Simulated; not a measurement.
# Run report: SiNH$_{6}$ClOF$_{2}$, molecular dynamics (part 3 of 3)

The same run, continued: SiNH$_{6}$ClOF$_{2}$; RKS PBE0/6-31G*. It belongs to a series of runs on one base structure; here: dynamics from the highest image of the converged band.

Geometry of the input (Å):
```
Si -0.9483  0.7491  -0.8127
Cl 2.0502  0.5754  -0.8185
F  -0.8047  0.7936  -2.3938
F  -2.5305  0.7635  -0.5225
H  -0.4028  1.8988  -0.0907
H  0.3237  -0.7177  0.9853
N  -0.5369  -0.8538  -0.1482
H  1.7926  -0.0655  0.7439
O  1.2494  -0.5364  1.5888
H  -1.3724  -1.4176  0.0050
H  0.0939  -1.3530  -0.7775
H  1.0858  0.1638  2.2410
```

### Output, continued
```
md step   199: t =    99.50 fs  T =   260.8 K  F+E_penalty+E_count = -29455.54042184 eV  E_kin = 0.337116 eV  conserved = -29455.20330557 eV  (30 SCF iters)
these checks for a lower state are left out or cut short: starts, cluster_reference, orbital_swaps, neighbouring_geometries, increment
1132 factors; integrals over basis functions are off by at most 3.8e-4 eV
mean field -29455.52088386 eV, -1082.4704268126 hartree, gradient 1.2e-5 eV, S^2 0.000000; 0 other end points of the search recorded, 0 dependent functions left out
the calculation of the forces begins
reference -29455.52091120 eV, -1082.4704278174 hartree; 35, 35 occupied and 75, 75 virtual orbitals, 1132 factors
1132 factors; integrals over basis functions are off by at most 3.8e-4 eV
mean field evaluation 1472: about -29455.5209 eV, gradient 3.2e-2 eV
mean field -29455.52088386 eV, -1082.4704268126 hartree, gradient 1.2e-5 eV, S^2 0.000000; 1 other end points of the search recorded, 0 dependent functions left out
the calculation of the forces begins
reference -29455.52091120 eV, -1082.4704278174 hartree; 35, 35 occupied and 75, 75 virtual orbitals, 1132 factors
md step   200: t =   100.00 fs  T =   246.2 K  F+E_penalty+E_count = -29455.52088386 eV  E_kin = 0.318289 eV  conserved = -29455.20259452 eV  (27 SCF iters)
```

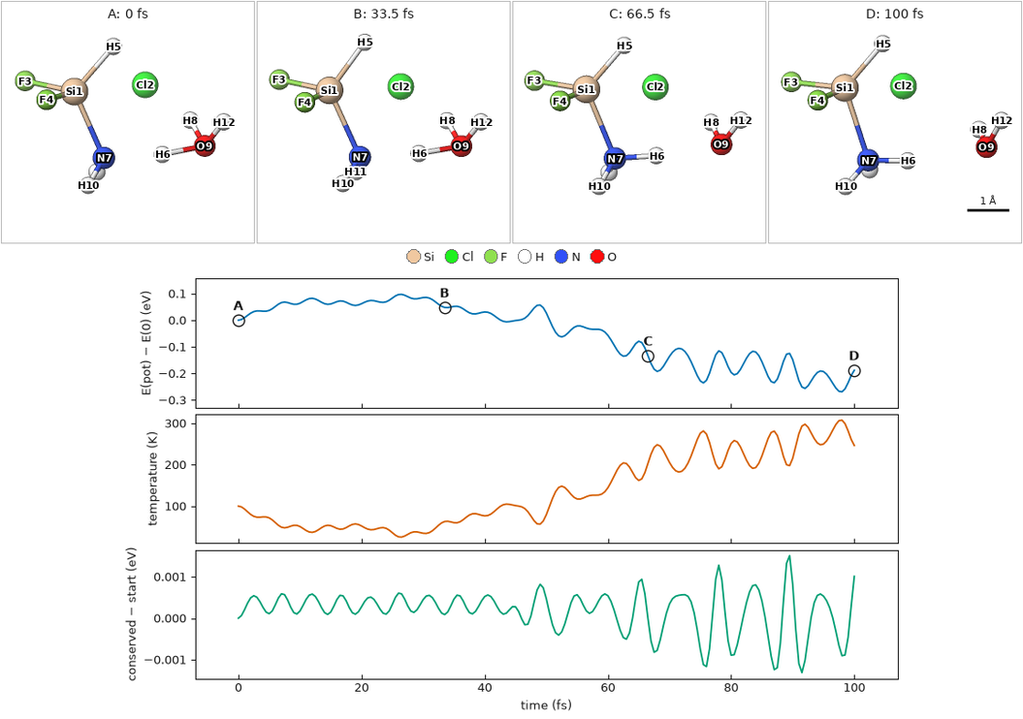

**Figure 1.** Frames of the molecular dynamics (ball-and-stick, seen at a tilt) above the curves, on which the letters mark them. The trajectory kept here has 201 frames over 100 fs. The temperature starts at 100 K, ranges from 25 to 307 K and averages 210 K over the second half. The potential energy ends 0.188 eV below its first value. The conserved quantity stays within 0.0028 eV. After an unweighted best fit of the last frame on the first, the root-mean-square displacement is 0.31 Å, and H6 has moved furthest (0.54 Å).

```
Total energy: -29455.52091120 eV, -1082.4704278174 hartree
Atom 0 at    -0.786998     0.824910    -0.826819 Å, force     0.996031     0.187199     0.439886 eV/Å
Atom 1 at     1.829327     0.578649    -0.954692 Å, force    -0.705748     0.144667     0.126303 eV/Å
Atom 2 at    -0.836827     0.811494    -2.402875 Å, force     0.126381     0.219957    -0.614368 eV/Å
Atom 3 at    -2.361531     0.721686    -0.494307 Å, force    -0.277318    -0.247497     0.148568 eV/Å
Atom 4 at    -0.464990     1.976440     0.050213 Å, force     0.164030    -0.224225    -0.315727 eV/Å
Atom 5 at    -0.053118    -0.904084     0.583010 Å, force     0.660236    -0.055705     2.856035 eV/Å
Atom 6 at    -0.448496    -0.941930    -0.316350 Å, force    -0.435219     0.108752    -2.132207 eV/Å
Atom 7 at     1.833918    -0.251760     1.343132 Å, force     0.415293     0.600938    -0.329784 eV/Å
Atom 8 at     1.223500    -0.550950     2.024032 Å, force    -0.741815    -0.933275     0.057803 eV/Å
Atom 9 at    -1.295463    -1.505877    -0.370538 Å, force     0.064035    -0.252493     0.177441 eV/Å
Atom 10 at     0.351300    -1.317283    -0.847573 Å, force    -0.441160     0.076265    -0.393702 eV/Å
Atom 11 at     1.025197     0.190476     2.599175 Å, force     0.175253     0.375417    -0.020247 eV/Å
Dipole moment:    -0.644952    -0.555437     0.616531 e Å
```

### Trajectory as extended XYZ (Å, eV, eV/Å), 8 of the 201 frames kept, from step=0 to step=200
```
12
Properties=species:S:1:pos:R:3:forces:R:3 step=0 time_fs=0.0 energy=-29455.33287 temperature=100.0
Si   -0.9483    0.7491   -0.8127   -0.0056   0.0036  -0.0001
Cl    2.0502    0.5754   -0.8185   -0.0001   0.0001  -0.0003
F    -0.8047    0.7936   -2.3938    0.0016  -0.0020   0.0002
F    -2.5305    0.7635   -0.5225    0.0040   0.0004   0.0005
H    -0.4028    1.8988   -0.0907   -0.0011   0.0002  -0.0004
H     0.3237   -0.7177    0.9853   -0.0037  -0.0001  -0.0026
N    -0.5369   -0.8538   -0.1482    0.0018  -0.0001   0.0026
H     1.7926   -0.0655    0.7439   -0.0004  -0.0012   0.0013
O     1.2494   -0.5364    1.5888    0.0037  -0.0006   0.0001
H    -1.3724   -1.4176    0.0050    0.0002  -0.0011  -0.0006
H     0.0938   -1.3530   -0.7775    0.0003   0.0003  -0.0003
H     1.0858    0.1638    2.2410   -0.0006   0.0005  -0.0002
12
Properties=species:S:1:pos:R:3:forces:R:3 step=29 time_fs=14.5 energy=-29455.27315 temperature=53.9
Si   -0.9311    0.7625   -0.8271   -0.3388   0.0304  -0.0498
Cl    2.0437    0.5714   -0.8314    0.0194  -0.2123   0.3786
F    -0.8096    0.8102   -2.4161   -0.0928   0.0091   0.1805
F    -2.5177    0.7165   -0.4902    0.3195   0.3606  -0.1513
H    -0.3263    1.9114   -0.1486   -0.2456   0.0429   0.0232
H     0.3124   -0.7372    1.0878    0.1328   0.1364  -0.1982
N    -0.5510   -0.8237   -0.1566    0.2603  -0.1944   0.1018
H     1.7862   -0.1099    0.7618   -0.1530   0.0291  -0.0715
O     1.2337   -0.5466    1.6385    0.1214  -0.0560  -0.4323
H    -1.4050   -1.3709   -0.0761    0.0103  -0.1178  -0.0049
H     0.1135   -1.2950   -0.7707    0.0058  -0.1745   0.0597
H     1.0859    0.1920    2.2455   -0.0395   0.1464   0.1642
12
Properties=species:S:1:pos:R:3:forces:R:3 step=57 time_fs=28.5 energy=-29455.25250 temperature=37.9
Si   -0.9329    0.7743   -0.8440    0.2584  -0.2219   0.3069
Cl    2.0365    0.5581   -0.8258   -0.1592  -0.0137   0.2980
F    -0.8220    0.8271   -2.4242   -0.0032  -0.0035  -0.1220
F    -2.4859    0.7007   -0.4724   -0.6466   0.0720  -0.1215
H    -0.5261    2.0026   -0.1512    0.3371  -0.1266  -0.0469
H     0.2840   -0.6886    1.0497    0.2152  -0.0893   0.0096
N    -0.5325   -0.8292   -0.1601    0.2102  -0.0275   0.1666
H     1.7538   -0.0625    0.7530   -0.0329  -0.1665   0.1860
O     1.2271   -0.5407    1.6432   -0.2418   0.5983  -0.4799
H    -1.3816   -1.3849   -0.0601    0.0000   0.0595   0.0683
H     0.1474   -1.3666   -0.6993   -0.0168   0.1651  -0.1288
H     1.0748    0.1899    2.2747    0.0797  -0.2458  -0.1363
12
Properties=species:S:1:pos:R:3:forces:R:3 step=86 time_fs=43.0 energy=-29455.33703 temperature=103.3
Si   -0.9220    0.7715   -0.8444    0.0020   0.4584  -0.0343
Cl    2.0226    0.5431   -0.8072    0.0440   0.1771  -0.5149
F    -0.8379    0.8424   -2.4365   -0.1101  -0.2704   0.3799
F    -2.4980    0.6983   -0.4679    0.4116   0.1526  -0.2034
H    -0.3297    1.9363   -0.1839   -0.2552  -0.0434   0.0845
H     0.2168   -0.7101    0.8481   -0.1907   0.0723  -0.2872
N    -0.4865   -0.8312   -0.1461   -0.0906  -0.2117  -0.2220
H     1.8042   -0.0735    0.8488   -0.2638  -0.0186   0.3460
O     1.2177   -0.5088    1.6082    0.3021  -0.3747   0.3051
H    -1.3198   -1.3979    0.0113   -0.0596  -0.0298   0.0655
H     0.1257   -1.3134   -0.8063    0.1755  -0.1068   0.0602
H     1.0771    0.1365    2.3116    0.0348   0.1949   0.0207
12
Properties=species:S:1:pos:R:3:forces:R:3 step=114 time_fs=57.0 energy=-29455.36561 temperature=125.4
Si   -0.9101    0.7867   -0.8443    0.0318  -0.2883   0.5789
Cl    2.0077    0.5383   -0.8134   -0.0997   0.2332  -0.4536
F    -0.8614    0.8356   -2.4220    0.1155   0.0663  -0.2082
F    -2.4833    0.7086   -0.4820    0.1823   0.0936  -0.0802
H    -0.3841    1.9066   -0.0496   -0.0906  -0.0740  -0.2203
H     0.2049   -0.6615    0.7975   -0.4863  -0.2303  -0.7446
N    -0.4808   -0.8624   -0.2047    0.7622   0.4868   1.2323
H     1.8441   -0.0560    0.9565   -0.3214  -0.2255   0.0781
O     1.2278   -0.5002    1.6533    0.2215   0.0489   0.2377
H    -1.2717   -1.4453    0.0679   -0.0838  -0.0619  -0.3275
H     0.2052   -1.3524   -0.7825   -0.1579  -0.0684  -0.1345
H     1.0949    0.1616    2.3466   -0.0737   0.0196   0.0418
12
Properties=species:S:1:pos:R:3:forces:R:3 step=143 time_fs=71.5 energy=-29455.43856 temperature=182.2
Si   -0.8896    0.8046   -0.8281    0.8093   0.0866   0.1351
Cl    1.9807    0.5465   -0.8511   -0.5539   0.1780  -0.1936
F    -0.8768    0.8250   -2.4142    0.2332   0.0231  -0.0316
F    -2.4539    0.7197   -0.5038   -0.4139  -0.1555   0.1871
H    -0.4617    1.9724   -0.0398    0.1125  -0.1989  -0.1757
H     0.0608   -0.8533    0.7888   -0.2855   0.1373  -1.7925
N    -0.4693   -0.9047   -0.2516    0.1206   0.2064   1.6848
H     1.7893   -0.0782    1.0649    0.0366  -0.3554  -0.3797
O     1.2436   -0.5099    1.7797   -0.1197   0.5840   0.4017
H    -1.3241   -1.4669   -0.1643    0.1679  -0.0013  -0.1229
H     0.1862   -1.3177   -0.9236    0.1344  -0.0239   0.2883
H     1.1479    0.2399    2.3972   -0.2415  -0.4804  -0.0009
12
Properties=species:S:1:pos:R:3:forces:R:3 step=171 time_fs=85.5 energy=-29455.51669 temperature=242.2
Si   -0.8345    0.8237   -0.8155   -0.3539  -0.1854  -0.3355
Cl    1.9244    0.5621   -0.9020   -0.6174  -0.0325   0.0343
F    -0.8694    0.8148   -2.4079    0.2541   0.0624   0.0808
F    -2.4424    0.7167   -0.5099    0.9184   0.1775   0.2144
H    -0.3058    1.9948   -0.0978   -0.3492  -0.2033   0.0432
H     0.0088   -0.9458    0.7070   -0.4970   0.2393  -1.4286
N    -0.4779   -0.9301   -0.2973    0.7795  -0.0972   1.6827
H     1.8165   -0.1835    1.1670   -0.4025  -0.1237   0.5283
O     1.2435   -0.5259    1.9168    0.1720  -0.1083  -0.8994
H    -1.2712   -1.5775   -0.3061   -0.1219   0.2593  -0.0074
H     0.2442   -1.2502   -0.9477    0.2408  -0.1210   0.0474
H     1.1139    0.2346    2.4940   -0.0228   0.1329   0.0398
12
Properties=species:S:1:pos:R:3:forces:R:3 step=200 time_fs=100.0 energy=-29455.52088 temperature=246.2
Si   -0.7870    0.8249   -0.8268    0.9960   0.1872   0.4399
Cl    1.8293    0.5786   -0.9547   -0.7057   0.1447   0.1263
F    -0.8368    0.8115   -2.4029    0.1264   0.2200  -0.6144
F    -2.3615    0.7217   -0.4943   -0.2773  -0.2475   0.1486
H    -0.4650    1.9764    0.0502    0.1640  -0.2242  -0.3157
H    -0.0531   -0.9041    0.5830    0.6602  -0.0557   2.8560
N    -0.4485   -0.9419   -0.3164   -0.4352   0.1088  -2.1322
H     1.8339   -0.2518    1.3431    0.4153   0.6009  -0.3298
O     1.2235   -0.5510    2.0240   -0.7418  -0.9333   0.0578
H    -1.2955   -1.5059   -0.3705    0.0640  -0.2525   0.1774
H     0.3513   -1.3173   -0.8476   -0.4412   0.0763  -0.3937
H     1.0252    0.1905    2.5992    0.1753   0.3754  -0.0202
```

### Key numbers

| quantity | value |
| --- | --- |
| outcome | finished |
| mean temperature over the second half | 210 K |
| trajectory | 200 steps, 100 fs |
| ensemble | nve |
| temperature in the input | 100.0 K |
| time step | 0.5 fs |
| potential energy (last step) | −29455.5209 eV |
| mean-field energy (last step) | −29455.5209 eV |
| largest force (length of the vector) (last step) | 2.932 eV/Å |
| hardware | 2 threads of AMD EPYC (Zen 3), 16 GiB of memory available, shared host |
| wall time | 8.6 min (CPU time 17 min) |
| peak memory | 0.29 GiB |

### Remarks

So short a trajectory is not equilibrated.
